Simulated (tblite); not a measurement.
**C4H6Se (SMILES [SeH][C@H]1[C@H]2C[C@@H]12): a chain of runs**

We compute a geometry optimisation (GFN2-xTB), then vibrational wavenumbers, then energy and one-electron properties, then the polarisability of C4H6Se. 

The calculation is run with tblite 0.8.0.

5 further runs of the same task are left out: 5 set aside as unsound or not needed.

## 1. Starting point

The species is C4H6Se (11 atoms), meant as a singlet with charge 0. As SMILES, `[SeH][C@H]1[C@H]2C[C@@H]12`. The shape comes from GFN2-xTB, which is rough for such elements, and wasn't checked as a minimum. This is one conformer, not always the lowest. The run starts from this shape.

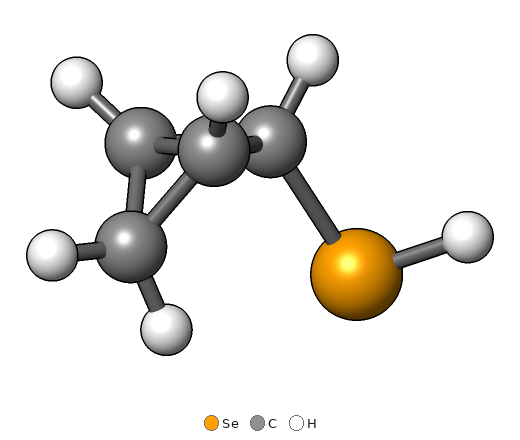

Viewed from a chosen angle; selenium orange, carbon grey, hydrogen white.

## 2. A structure relaxation at GFN2-xTB (run 1)

The input, calc.py:

```python
import json
import numpy as np
from tblite.interface import Calculator
from scipy.optimize import minimize

symbols = ["Se", "C", "C", "C", "C", "H", "H", "H", "H", "H", "H"]
numbers = np.array([34, 6, 6, 6, 6, 1, 1, 1, 1, 1, 1])
positions = np.array([  # bohr
    [-0.414247, -4.148346, 1.074498],
    [1.047683, -1.168002, -0.640353],
    [-0.601008, 0.793477, -1.776154],
    [-1.849418, 1.635463, 0.610022],
    [0.957864, 1.396715, 0.505483],
    [1.938500, -4.800547, 2.295413],
    [2.731202, -1.730876, -1.669838],
    [-0.679810, 1.531132, -3.656828],
    [-2.904906, 0.248858, 1.695481],
    [-2.654026, 3.514891, 0.665637],
    [2.428147, 2.727234, 0.896637],
])

calc = Calculator("GFN2-xTB", numbers, positions, charge=0, uhf=0)
calc.set("verbosity", 0)
calc.set("accuracy", 0.1)
last, frames, energies, grads = [None], [], [], []

def fun(x):
    calc.update(x.reshape(-1, 3))
    last[0] = calc.singlepoint(last[0])
    return float(last[0].get('energy')), last[0].get('gradient').ravel()

def show(x):
    e, g = fun(x)
    frames.append(x.reshape(-1, 3).tolist())
    energies.append(e)
    grads.append(g.reshape(-1, 3).tolist())
    print(f"{len(energies) - 1:4d} {e:16.9f} {np.abs(g).max():12.3e} {np.linalg.norm(g):12.3e}")

print("step      energy/Eh       max grad     grad norm")
show(positions.ravel())
opt = minimize(fun, positions.ravel(), jac=True, method="BFGS", callback=show, options={"gtol": 0.0001, "maxiter": 500})
print("converged:", opt.success, "-", opt.message)
fun(opt.x)
wfn = last[0]
final = opt.x.reshape(-1, 3)
print("final geometry (angstrom)")
for s, p in zip(symbols, final * 0.529177210903):
    print(f"{s:<2} {p[0]:12.6f} {p[1]:12.6f} {p[2]:12.6f}")
print(f"E(total): {wfn.get('energy'):.8f} Eh")
eps = np.atleast_2d(wfn.get("orbital-energies")) * 27.211386
occ = np.atleast_2d(wfn.get("orbital-occupations"))
filled = occ.sum(axis=0) if eps.shape[0] == 1 else occ[0]
homo = np.nonzero(filled > 0.5)[0].max()
print(f"HOMO {eps[0, homo]:.4f} eV")
if homo + 1 < eps.shape[1]:
    print(f"LUMO {eps[0, homo + 1]:.4f} eV, gap {eps[0, homo + 1] - eps[0, homo]:.4f} eV")
mu = wfn.get("dipole") * 2.541746
print(f"Dipole moment: {np.linalg.norm(mu):.4f} D, components " + " ".join(f"{c:.4f}" for c in mu))
q = wfn.get("charges")
print("Charges:", " ".join(f"{s}{i + 1}={c:+.4f}" for i, (s, c) in enumerate(zip(symbols, q))))
out = {k: np.asarray(wfn.get(k)).tolist() for k in ("energy", "gradient", "charges", "dipole", "orbital-energies", "orbital-occupations")}
out.update(symbols=symbols, positions=(positions * 0.529177210903).tolist(), final=final.tolist(), frames=frames, step_energies=energies, grads=grads, success=bool(opt.success))
json.dump(out, open("results.json", "w"))
```

The run is started by

```bash
$ python calc.py
```

The program printed:

```text
step      energy/Eh       max grad     grad norm
   0    -14.709269603    1.449e-04    3.182e-04
   1    -14.709269662    5.945e-05    1.409e-04
converged: True - Optimization terminated successfully.
final geometry (angstrom)
Se    -0.219254    -2.195222     0.568595
C      0.554427    -0.618098    -0.338869
C     -0.318070     0.419930    -0.939977
C     -0.978686     0.865373     0.322814
C      0.506919     0.739160     0.267523
H      1.025835    -2.540332     1.214699
H      1.445297    -0.915961    -0.883645
H     -0.359742     0.810232    -1.935083
H     -1.537200     0.131677     0.897218
H     -1.404464     1.860053     0.352237
H      1.284927     1.443186     0.474489
E(total): -14.70926966 Eh
HOMO -10.0062 eV
LUMO -6.0145 eV, gap 3.9917 eV
Dipole moment: 3.2163 D, components 1.6211 2.6347 -0.8805
Charges: Se1=-0.3048 C2=+0.0311 C3=-0.0237 C4=-0.0448 C5=-0.0269 H6=+0.1433 H7=+0.0415 H8=+0.0405 H9=+0.0635 H10=+0.0389 H11=+0.0413
```

Wall time 0.44 s (1 thread of Arm Neoverse V2, shared host).

## 3. Vibrational wavenumbers at GFN2-xTB (run 2)

The input, geom.xyz:

```xyz
11

Se    -0.219254    -2.195222     0.568595
C      0.554427    -0.618098    -0.338869
C     -0.318070     0.419930    -0.939977
C     -0.978686     0.865373     0.322814
C      0.506919     0.739160     0.267523
H      1.025835    -2.540332     1.214699
H      1.445297    -0.915961    -0.883645
H     -0.359742     0.810232    -1.935083
H     -1.537200     0.131677     0.897218
H     -1.404464     1.860053     0.352237
H      1.284927     1.443186     0.474489
```

The input, xtb_job.py:

```python
import json
import numpy as np
from tblite.interface import Calculator
from tblite.interface import symbols_to_numbers
from ase.data import atomic_masses

symbols = list(map(str, np.loadtxt("geom.xyz", skiprows=2, usecols=0, dtype=str, ndmin=1)))
numbers = np.array(symbols_to_numbers(symbols))
positions = np.loadtxt("geom.xyz", skiprows=2, usecols=(1, 2, 3), ndmin=2) / 0.5291772

xtb = Calculator("GFN2-xTB", numbers, positions, charge=0, uhf=0)
xtb.set("verbosity", 0)
xtb.set("accuracy", 0.1)
wfn = xtb.singlepoint()
h = 0.005  # bohr
n = positions.size
H, D = np.zeros((n, n)), np.zeros((n, 3))
for a in range(n):
    g, d = [], []
    for sign in (1, -1):
        x = positions.ravel().copy()
        x[a] += sign * h
        xtb.update(x.reshape(-1, 3))
        y = xtb.singlepoint()
        g.append(y.get('gradient').ravel())
        d.append(y.get('dipole'))
    H[a], D[a] = (g[0] - g[1]) / (2 * h), (d[0] - d[1]) / (2 * h)
mass = np.repeat(atomic_masses[numbers], 3)
H = (H + H.T) / 2 / np.sqrt(np.outer(mass, mass))
# project out translations and rotations
com = positions - atomic_masses[numbers] @ positions / atomic_masses[numbers].sum()
T = [np.tile(v, len(numbers)) for v in np.eye(3)] + [np.cross(com, v).ravel() for v in np.eye(3)]
U, sv, _ = np.linalg.svd((np.array(T) * np.sqrt(mass)).T)
Q = U[:, (sv > 1e-3 * sv.max()).sum():]
w, V = np.linalg.eigh(Q.T @ H @ Q)
freq = np.sign(w) * np.sqrt(np.abs(w)) * 5140.487
inten = (((Q @ V).T / np.sqrt(mass)) @ D) ** 2
inten = inten.sum(axis=1) * 974.88
print(f"E = {wfn.get('energy'):.8f} Eh, max gradient {np.abs(wfn.get('gradient')).max():.2e} Eh/bohr")
print("mode   frequency/cm^-1   IR/(km/mol)")
for i, (v, s) in enumerate(zip(freq, inten), 1):
    print(f"{i:4d} {v:14.2f} {s:14.3f}")
zpe = freq[freq > 0].sum() / 2 / 219474.63
print(f"imaginary modes: {(freq < -10).sum()}, zero-point energy {zpe:.6f} Eh = {zpe * 627.5095:.4f} kcal/mol")
out = {k: np.asarray(wfn.get(k)).tolist() for k in ("energy", "gradient", "charges", "dipole", "orbital-energies", "orbital-occupations")}
out.update(symbols=symbols, positions=(positions * 0.529177210903).tolist(), frequencies=freq.tolist(), intensities=inten.tolist(), zpe=zpe)
json.dump(out, open("results.json", "w"))
```

The run is started by

```bash
$ python xtb_job.py
```

The program printed:

```text
E = -14.70926966 Eh, max gradient 5.96e-05 Eh/bohr
mode   frequency/cm^-1   IR/(km/mol)
   1          83.69         16.392
   2         209.14          0.251
   3         264.52          1.493
   4         392.84          1.752
   5         619.52          7.535
   6         690.18         20.761
   7         765.63          3.117
   8         817.56         32.819
   9         880.43         46.110
  10         924.45          0.631
  11         929.64          1.365
  12         950.97          0.931
  13         982.13          1.284
  14        1073.99          1.113
  15        1076.17          0.959
  16        1110.29          1.021
  17        1135.75          5.477
  18        1185.47         81.211
  19        1300.14          3.818
  20        1383.07         29.044
  21        1485.70          9.405
  22        2057.45        413.166
  23        2993.04          8.827
  24        2996.47         51.195
  25        3067.38         35.390
  26        3160.05         23.135
  27        3171.73         12.931
imaginary modes: 0, zero-point energy 0.081348 Eh = 51.0463 kcal/mol
```

Wall time 0.32 s (1 thread of Arm Neoverse V2, shared host).

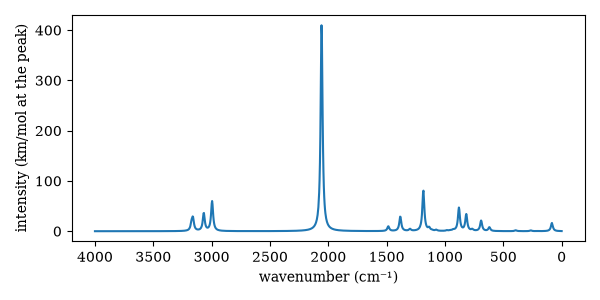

Harmonic infrared spectrum, unscaled, lines broadened by 10 cm⁻¹.

## 4. Energy and one-electron properties at GFN2-xTB (run 3)

The input, input.xyz:

```xyz
11

Se    -0.219254    -2.195222     0.568595
C      0.554427    -0.618098    -0.338869
C     -0.318070     0.419930    -0.939977
C     -0.978686     0.865373     0.322814
C      0.506919     0.739160     0.267523
H      1.025835    -2.540332     1.214699
H      1.445297    -0.915961    -0.883645
H     -0.359742     0.810232    -1.935083
H     -1.537200     0.131677     0.897218
H     -1.404464     1.860053     0.352237
H      1.284927     1.443186     0.474489
```

The input, script.py:

```python
import json
import numpy as np
from tblite.interface import Calculator
from tblite.interface import symbols_to_numbers

symbols = list(map(str, np.loadtxt("input.xyz", skiprows=2, usecols=0, dtype=str, ndmin=1)))
numbers = np.array(symbols_to_numbers(symbols))
positions = np.loadtxt("input.xyz", skiprows=2, usecols=(1, 2, 3), ndmin=2) / 0.52917721

def energy(solvent=None):
    xtb = Calculator("GFN2-xTB", numbers, positions, charge=0, uhf=0)
    xtb.set("verbosity", 0)
    if solvent:
        xtb.add("alpb-solvation", solvent)
    return xtb.singlepoint()

result = energy()
solvents = ["toluene", "phenol", "acetonitrile", "dioxane", "woctanol", "water", "aniline", "chcl3"]
runs = [energy(s) for s in solvents]
print(f"gas phase: E = {result.get('energy'):.8f} Eh, dipole {np.linalg.norm(result.get('dipole')) * 2.541746:.3f} D")
print("solvent          dG(solv)/eV   dipole/D")
for s, x in zip(solvents, runs):
    print(f"{s:<14} {(x.get('energy') - result.get('energy')) * 27.211386:12.4f} {np.linalg.norm(x.get('dipole')) * 2.541746:12.3f}")
out = {k: np.asarray(result.get(k)).tolist() for k in ("energy", "gradient", "charges", "dipole", "orbital-energies", "orbital-occupations")}
out.update(symbols=symbols, positions=(positions * 0.529177210903).tolist(), state_energies=[float(x.get("energy")) for x in runs], state_dipoles=[float(np.linalg.norm(x.get("dipole"))) for x in runs])
json.dump(out, open("results.json", "w"))
```

The run is started by

```bash
$ python script.py
```

The program printed:

```text
gas phase: E = -14.70926966 Eh, dipole 3.216 D
solvent          dG(solv)/eV   dipole/D
toluene             -0.1952        3.412
phenol              -0.2398        3.856
acetonitrile        -0.1941        3.508
dioxane             -0.2573        3.594
woctanol            -0.2070        3.600
water               -0.1038        3.885
aniline             -0.2220        3.599
chcl3               -0.2235        3.631
```

It took 0.14 s on 1 thread of Arm Neoverse V2, shared host.

Atomic charges (e):

```csv
atom,Mulliken
Se1,-0.305
C2,+0.031
C3,-0.024
C4,-0.045
C5,-0.027
H6,+0.143
H7,+0.042
H8,+0.041
H9,+0.064
H10,+0.039
H11,+0.041
```

## 5. The polarisability at GFN2-xTB (run 4)

The input, molecule.xyz:

```xyz
11

Se    -0.219254    -2.195222     0.568595
C      0.554427    -0.618098    -0.338869
C     -0.318070     0.419930    -0.939977
C     -0.978686     0.865373     0.322814
C      0.506919     0.739160     0.267523
H      1.025835    -2.540332     1.214699
H      1.445297    -0.915961    -0.883645
H     -0.359742     0.810232    -1.935083
H     -1.537200     0.131677     0.897218
H     -1.404464     1.860053     0.352237
H      1.284927     1.443186     0.474489
```

The input, calc.py:

```python
import json
import numpy as np
from tblite.interface import Calculator
from tblite.library import ffi
from tblite.interface import symbols_to_numbers

symbols = list(map(str, np.loadtxt("molecule.xyz", skiprows=2, usecols=0, dtype=str, ndmin=1)))
numbers = np.array(symbols_to_numbers(symbols))
positions = np.loadtxt("molecule.xyz", skiprows=2, usecols=(1, 2, 3), ndmin=2) / 0.529177210903

def dipole(field):
    xtb = Calculator("GFN2-xTB", numbers, positions, charge=0, uhf=0)
    xtb.set("verbosity", 0)
    xtb.set("accuracy", 0.01)
    xtb.add("electric-field", ffi.new("double[3]", list(field)))
    return xtb.singlepoint()

F = 0.002  # field step, atomic units
res = dipole([0.0, 0.0, 0.0])
alpha = np.array([(dipole(F * v).get('dipole') - dipole(-F * v).get('dipole')) / (2 * F) for v in np.eye(3)])
print(f"E = {res.get('energy'):.8f} Eh")
print("polarizability tensor (bohr^3)")
for row in alpha:
    print("".join(f"{v:12.4f}" for v in row))
w = np.linalg.eigvalsh((alpha + alpha.T) / 2)
print("principal values", np.round(w, 3), " isotropic %.3f" % w.mean())
out = {k: np.asarray(res.get(k)).tolist() for k in ("energy", "gradient", "charges", "dipole", "orbital-energies", "orbital-occupations")}
out.update(symbols=symbols, positions=(positions * 0.529177210903).tolist(), alpha=alpha.tolist())
json.dump(out, open("results.json", "w"))
```

The run is started by

```bash
$ python calc.py
```

The program printed:

```text
E = -14.70926966 Eh
polarizability tensor (bohr^3)
     55.9411     -0.6223      2.5155
     -0.6215     75.6449    -11.6713
      2.5154    -11.6691     51.6400
principal values [46.436 56.312 80.478]  isotropic 61.075
```

Run time: 0.14 s. Hardware: 1 thread of Arm Neoverse V2, shared host.

## 6. What came out

```
                                    quantity         value
    run 1, GFN2-xTB: total energy at the end  -14.70927 Eh
              run 1, GFN2-xTB: dipole moment        3.22 D
                run 1, GFN2-xTB: HOMO energy     -10.01 eV
                run 1, GFN2-xTB: LUMO energy      -6.01 eV
              run 1, GFN2-xTB: HOMO–LUMO gap       3.99 eV
   run 2, GFN2-xTB: largest force on an atom    0.003 eV/Å
 run 2, GFN2-xTB: lowest harmonic wavenumber       84 cm⁻¹
run 2, GFN2-xTB: highest harmonic wavenumber     3172 cm⁻¹
          run 2, GFN2-xTB: zero-point energy  213.6 kJ/mol
 run 4, GFN2-xTB: mean static polarisability    61.1 bohr³
```

What this shows: The optimisation (run 1, GFN2-xTB) took 1 steps and changed the energy by -0.000 eV. All 27 modes (run 2, GFN2-xTB) are real, so the shape is a minimum at this level. Mulliken charges (run 3, GFN2-xTB) run from -0.30 on Se1 to +0.14 on H6. Mulliken charges (run 4, GFN2-xTB) run from -0.30 on Se1 to +0.14 on H6.
